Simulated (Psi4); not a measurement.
**Single-point calculation of TiCl4 (part 1 of 2)**

The run: single-point calculation of TiCl4. Method and program: PBE0/def2-SVP, UKS, dispersion D4 (Psi4 1.11).

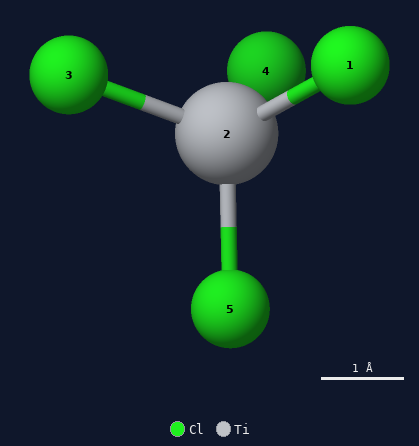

The structure (ball-and-stick view, seen at an oblique angle; atoms are numbered from 1 in the order of the input). Sticks mark near contacts. Bond lengths as drawn: Cl–Ti 2.16 Å.

Input file (calc.in):
```
memory 1600 mb

molecule mol {
  0 1
  Cl    -0.626526     0.140263     2.370036
  Ti     0.397854     0.209393     0.467496
  Cl     2.148164    -1.057177     0.545026
  Cl    -1.326110    -0.697940    -1.558240
  Cl     0.998034     2.243023     0.045666
  units angstrom
  symmetry c1
}

set globals {
  basis     def2-SVP
  reference uks
  guess_mix true
}

set reference uhf
set stability_analysis follow
set max_attempts 5
energy("scf")
set reference uks
set stability_analysis none
set guess read
set guess_mix false

e_tot, wfn = energy("pbe0-d4", return_wfn=True)
```

Machine: 1 thread of Intel Xeon (Granite Rapids), 32 GiB of memory available, shared host.

Command:
```bash
psi4 -i calc.in -o calc.out -n 1
```

The program's output:
```
Psi4 1.11 release

   => Loading Basis Set <=

    Name: DEF2-SVP
    Role: ORBITAL
    Keyword: BASIS

         ---------------------------------------------------------
                                   SCF
                              UHF Reference
                        1 Threads,   1525 MiB Core
         ---------------------------------------------------------

  ==> Geometry <==

    Molecular point group: c1
    Full point group: C1

    Geometry (in Angstrom), charge = 0, multiplicity = 1:

       Center              X                  Y                   Z               Mass
    ------------   -----------------  -----------------  -----------------  -----------------
         CL          -0.950307752250    -0.030143459974     1.989578158555    34.968852682000
         TI           0.074072247750     0.038986540026     0.087038158555    47.947941980000
         CL           1.824382247750    -1.227583459974     0.164568158555    34.968852682000
         CL          -1.649891752250    -0.868346459974    -1.938697841445    34.968852682000
         CL           0.674252247750     2.072616540026    -0.334791841445    34.968852682000

  Running in c1 symmetry.

  Rotational constants: A =      0.03868  B =      0.03088  C =      0.03088 [cm^-1]
  Rotational constants: A =   1159.57001  B =    925.81989  C =    925.81763 [MHz]
  Nuclear repulsion =  587.541187995298401

  Charge       = 0
  Multiplicity = 1
  Electrons    = 90
  Nalpha       = 45
  Nbeta        = 45

  ==> Algorithm <==

  SCF Algorithm Type is DF.
  DIIS enabled.
  MOM disabled.
  Fractional occupation disabled.
  Guess Type is SAD.
  Energy threshold   = 1.00e-06
  Density threshold  = 1.00e-06
  Integral threshold = 1.00e-12

  ==> Primary Basis <==

  Basis Set: DEF2-SVP
    Blend: DEF2-SVP
    Number of shells: 43
    Number of basis functions: 103
    Number of Cartesian functions: 112
    Spherical Harmonics?: true
    Max angular momentum: 3

   => Loading Basis Set <=

    Name: (DEF2-SVP AUX)
    Role: JKFIT
    Keyword: DF_BASIS_SCF

  ==> Integral Setup <==

  DFHelper Memory: AOs need 0.064 GiB; user supplied 1.118 GiB.
  SCF_SUBTYPE=INCORE selected. In-core MEM_DF algorithm will be used.
  Using in-core AOs.

  ==> MemDFJK: Density-Fitted J/K Matrices <==

    J tasked:                   Yes
    K tasked:                   Yes
    wK tasked:                   No
    Memory [MiB]:              1144
    Algorithm:                 Core
    Schwarz Cutoff:           1E-12
    Mask sparsity (%):       8.0121
    Fitting Condition:        1E-10

   => Auxiliary Basis Set <=

  Basis Set: (DEF2-SVP AUX)
    Blend: DEF2-UNIVERSAL-JKFIT
    Number of shells: 210
    Number of basis functions: 776
    Number of Cartesian functions: 997
    Spherical Harmonics?: true
    Max angular momentum: 6

  Minimum eigenvalue in the overlap matrix is 1.5952231415E-02.
  Reciprocal condition number of the overlap matrix is 4.7396513634E-03.
    Using symmetric orthogonalization.

  ==> Pre-Iterations <==

  SCF Guess: Superposition of Atomic Densities via on-the-fly atomic UHF (no occupation information).

   -------------------------
    Irrep   Nso     Nmo
   -------------------------
     A        103     103
   -------------------------
    Total     103     103
   -------------------------

  ==> Iterations <==

                           Total Energy        Delta E     RMS |[F,P]|

   @DF-UHF iter SAD: -2684.52651987561876   -2.68453e+03   0.00000e+00
  Mixing beta HOMO/LUMO orbitals (45,46)
   @DF-UHF iter   1: -2685.50698514109172   -9.80465e-01   6.42850e-03 DIIS/ADIIS
   @DF-UHF iter   2: -2677.40813514837100    8.09885e+00   4.27865e-02 DIIS/ADIIS
   @DF-UHF iter   3: -2636.78639945758368    4.06217e+01   6.55973e-02 DIIS/ADIIS
   @DF-UHF iter   4: -2684.94373801943357   -4.81573e+01   1.20033e-02 DIIS/ADIIS
   @DF-UHF iter   5: -2685.79969930011293   -8.55961e-01   3.57297e-03 DIIS/ADIIS
   @DF-UHF iter   6: -2685.87187968733315   -7.21804e-02   1.53475e-03 DIIS/ADIIS
   @DF-UHF iter   7: -2685.88715314300771   -1.52735e-02   1.99915e-04 DIIS/ADIIS
   @DF-UHF iter   8: -2685.88809677959671   -9.43637e-04   9.29570e-05 DIIS
   @DF-UHF iter   9: -2685.88840913615695   -3.12357e-04   3.74022e-05 DIIS
   @DF-UHF iter  10: -2685.88846505248557   -5.59163e-05   1.44345e-05 DIIS
   @DF-UHF iter  11: -2685.88847416508543   -9.11260e-06   4.50424e-06 DIIS
   @DF-UHF iter  12: -2685.88847502675981   -8.61674e-07   2.31556e-06 DIIS
   @DF-UHF iter  13: -2685.88847525955180   -2.32792e-07   1.05642e-06 DIIS
   @DF-UHF iter  14: -2685.88847530431531   -4.47635e-08   4.48548e-07 DIIS
  Energy and wave function converged.

    Wavefunction stable under totally symmetric rotations.
    Lowest totally symmetric eigenvalue: 0.010200
    Lowest UHF->UHF stability eigenvalues:
       A 0.010200

    Stability analysis over.

  ==> Post-Iterations <==

   @Spin Contamination Metric:   1.971720565E-08
   @S^2 Expected:                0.000000000E+00
   @S^2 Observed:                1.971720565E-08
   @S   Expected:                0.000000000E+00
   @S   Observed:                0.000000000E+00

    Orbital Energies [Eh]
    ---------------------

    Alpha Occupied:

       1A   -183.683913     2A   -104.851737     3A   -104.851664
       4A   -104.851663     5A   -104.748794     6A    -21.845525
       7A    -18.220605     8A    -18.220182     9A    -18.220181
      10A    -10.615863    11A    -10.615856    12A    -10.615855
      13A    -10.506553    14A     -8.089650    15A     -8.089642
      16A     -8.089641    17A     -8.087624    18A     -8.087620
      19A     -8.087618    20A     -8.087559    21A     -8.087558
      22A     -8.087556    23A     -7.980801    24A     -7.978955
      25A     -7.978955    26A     -3.180504    27A     -2.095355
      28A     -2.095352    29A     -2.086649    30A     -1.137305
      31A     -1.125507    32A     -1.125504    33A     -1.003627
      34A     -0.582761    35A     -0.578689    36A     -0.578688
      37A     -0.551886    38A     -0.551885    39A     -0.542214
      40A     -0.516645    41A     -0.516645    42A     -0.496283
      43A     -0.438147    44A     -0.414705    45A     -0.414703

    Alpha Virtual:

      46A     -0.053889    47A     -0.042852    48A     -0.042851
      49A     -0.036524    50A     -0.036508    51A      0.057522
      52A      0.185061    53A      0.264871    54A      0.264873
      55A      0.270141    56A      0.616366    57A      0.616366
      58A      0.664094    59A      0.698164    60A      0.698165
      61A      0.780423    62A      0.783560    63A      0.783561
      64A      0.867185    65A      0.877580    66A      0.897747
      67A      0.925317    68A      0.925319    69A      0.950641
      70A      0.950642    71A      0.960565    72A      0.977250
      73A      0.977251    74A      0.977796    75A      1.019470
      76A      1.028711    77A      1.028712    78A      1.081491
      79A      1.081492    80A      1.089584    81A      1.089585
      82A      1.136305    83A      1.136305    84A      1.138883
      85A      1.139137    86A      1.156509    87A      1.156509
      88A      1.204708    89A      1.204709    90A      1.232690
      91A      1.315509    92A      1.315509    93A      1.451783
      94A      1.491059    95A      1.491061    96A      1.530961
      97A      1.728006    98A      1.728008    99A      1.752524
     100A      1.756463   101A      1.887160   102A      1.887162
     103A      2.023266

    Beta Occupied:

       1A   -183.683913     2A   -104.851738     3A   -104.851666
       4A   -104.851663     5A   -104.748794     6A    -21.845523
       7A    -18.220604     8A    -18.220180     9A    -18.220179
      10A    -10.615864    11A    -10.615857    12A    -10.615855
      13A    -10.506553    14A     -8.089652    15A     -8.089644
      16A     -8.089641    17A     -8.087625    18A     -8.087621
      19A     -8.087619    20A     -8.087560    21A     -8.087559
      22A     -8.087557    23A     -7.980800    24A     -7.978954
      25A     -7.978954    26A     -3.180498    27A     -2.095345
      28A     -2.095342    29A     -2.086643    30A     -1.137310
      31A     -1.125512    32A     -1.125509    33A     -1.003626
      34A     -0.582765    35A     -0.578690    36A     -0.578690
      37A     -0.551888    38A     -0.551888    39A     -0.542216
      40A     -0.516650    41A     -0.516650    42A     -0.496289
      43A     -0.438148    44A     -0.414705    45A     -0.414702

    Beta Virtual:

      46A     -0.053877    47A     -0.042847    48A     -0.042845
      49A     -0.036515    50A     -0.036498    51A      0.057522
      52A      0.185061    53A      0.264871    54A      0.264874
      55A      0.270142    56A      0.616367    57A      0.616367
      58A      0.664096    59A      0.698163    60A      0.698164
      61A      0.780423    62A      0.783559    63A      0.783560
      64A      0.867184    65A      0.877578    66A      0.897746
      67A      0.925315    68A      0.925317    69A      0.950639
      70A      0.950640    71A      0.960561    72A      0.977247
      73A      0.977248    74A      0.977794    75A      1.019469
      76A      1.028708    77A      1.028710    78A      1.081491
      79A      1.081491    80A      1.089585    81A      1.089585
      82A      1.136304    83A      1.136305    84A      1.138883
      85A      1.139135    86A      1.156509    87A      1.156509
      88A      1.204707    89A      1.204710    90A      1.232690
      91A      1.315507    92A      1.315508    93A      1.451783
      94A      1.491059    95A      1.491059    96A      1.530960
      97A      1.728008    98A      1.728009    99A      1.752527
     100A      1.756467   101A      1.887162   102A      1.887162
     103A      2.023269

    Final Occupation by Irrep:
              A
    DOCC [    45 ]
    SOCC [     0 ]
    NA   [    45 ]
    NB   [    45 ]

  @DF-UHF Final Energy: -2685.88847530431531

   => Energetics <=

    Nuclear Repulsion Energy =            587.5411879952984009
    One-Electron Energy =               -4869.6300429302082193
    Two-Electron Energy =                1596.2003796305950800
    Total Energy =                      -2685.8884753043148521

  UHF NO Occupations:
  HONO-2 :   43  A 2.0000000
  HONO-1 :   44  A 2.0000000
  HONO-0 :   45  A 2.0000000
  LUNO+0 :   46  A 0.0000000
  LUNO+1 :   47  A 0.0000000
  LUNO+2 :   48  A 0.0000000
  LUNO+3 :   49  A 0.0000000

Computation Completed

Properties will be evaluated at   0.000000,   0.000000,   0.000000 [a0]

Properties computed using the SCF density matrix

 Multipole Moments:

 ------------------------------------------------------------------------------------
     Multipole            Electronic (a.u.)      Nuclear  (a.u.)        Total (a.u.)
 ------------------------------------------------------------------------------------

 L = 1.  Multiply by 2.5417464519 to convert [e a0] to [Debye]
 Dipole X            :          1.1170159           -0.1833331            0.9336828
 Dipole Y            :          0.5878896           -0.0964939            0.4913957
 Dipole Z            :          1.3125514           -0.2154245            1.0971269
 Magnitude           :                                                    1.5221435

 ------------------------------------------------------------------------------------

	total time  =          5 seconds =       0.08 minutes

   => Loading Basis Set <=

    Name: DEF2-SVP
    Role: ORBITAL
    Keyword: BASIS

   => PBE0-D4(BJ,EEQ)ATM: Empirical Dispersion <=

        a1 =       0.400856
        a2 =       5.029288
       alp =      16.000000
        s6 =       1.000000
        s8 =       1.200655
        s9 =       1.000000
        ga =       3.000000
        gc =       2.000000
        wf =       6.000000

         ---------------------------------------------------------
                                   SCF
                              UKS Reference
                        1 Threads,   1525 MiB Core
         ---------------------------------------------------------

  ==> Geometry <==

    Molecular point group: c1
    Full point group: C1

    Geometry (in Angstrom), charge = 0, multiplicity = 1:
```

Run time: the Psi4 run behind this (5 atoms in its input) took 14 s of wall time on one thread of Intel Xeon 6975P-C (Granite Rapids). The machine was shared with other jobs.
